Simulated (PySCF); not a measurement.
```xyz
16
charge 0, multiplicity 1
C     2.6893    0.2775    0.3221
C     1.3298    0.7831   -0.1354
O     1.1673    1.7599   -0.8157
N     0.2879    0.0672    0.4317
C    -1.0520    0.1562   -0.0689
C    -2.0842   -0.9359    0.0501
C    -1.5239   -0.6275   -1.2831
H     2.8831   -0.6745   -0.1517
H     3.6396    0.8270    0.0486
H     2.5889    0.1640    1.3868
H     0.5028   -0.6885    0.9873
H    -1.3974    1.1873   -0.1466
H    -3.0953   -0.8532    0.3043
H    -1.7050   -1.8212    0.5761
H    -0.9235   -1.3901   -1.7333
H    -2.2899   -0.0927   -1.9654
```

Geometry: a frame of a GFN2-xTB molecular-dynamics simulation, not a minimum.

Describe the molecule in this file.

The molecule is C₅H₉NO. Its SMILES string is `CC(=O)NC1CC1`. Independent rings (smallest set): 1 of 3 members. Among its groups: amide. Coordination, clear cases only: 1 C tetrahedral; 1 C trigonal planar.

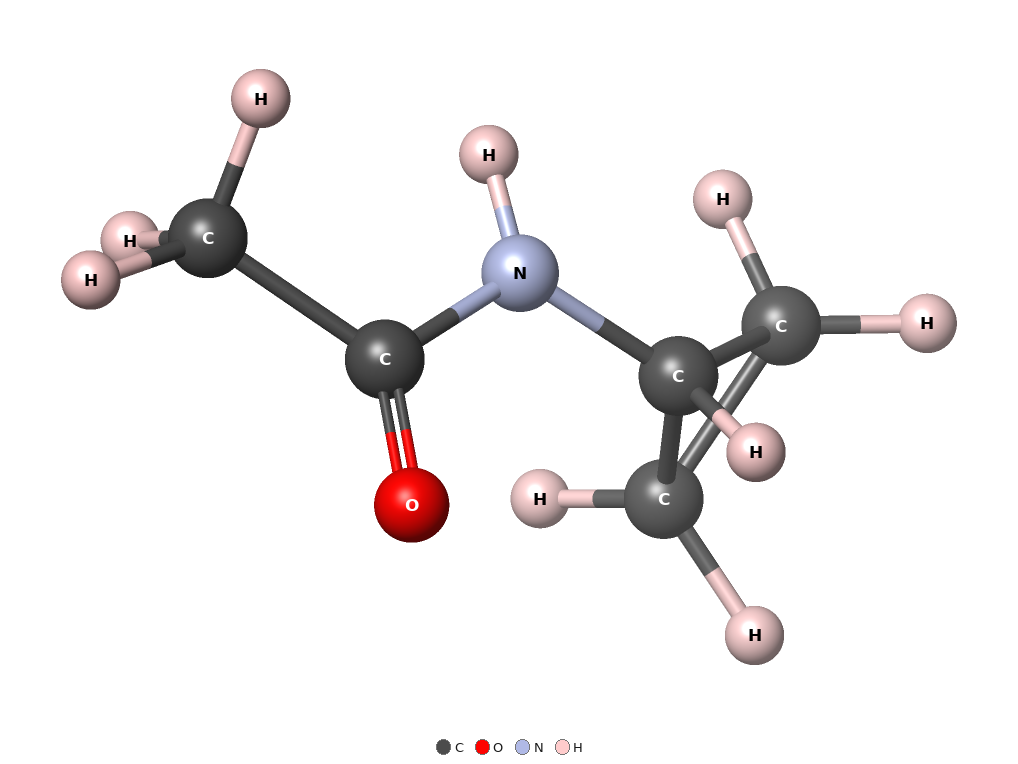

Run time: the PBE0/pcSseg-1 NMR shielding run behind this (16 atoms in its input) took 59 s (wall time) on one thread (processor not recorded).
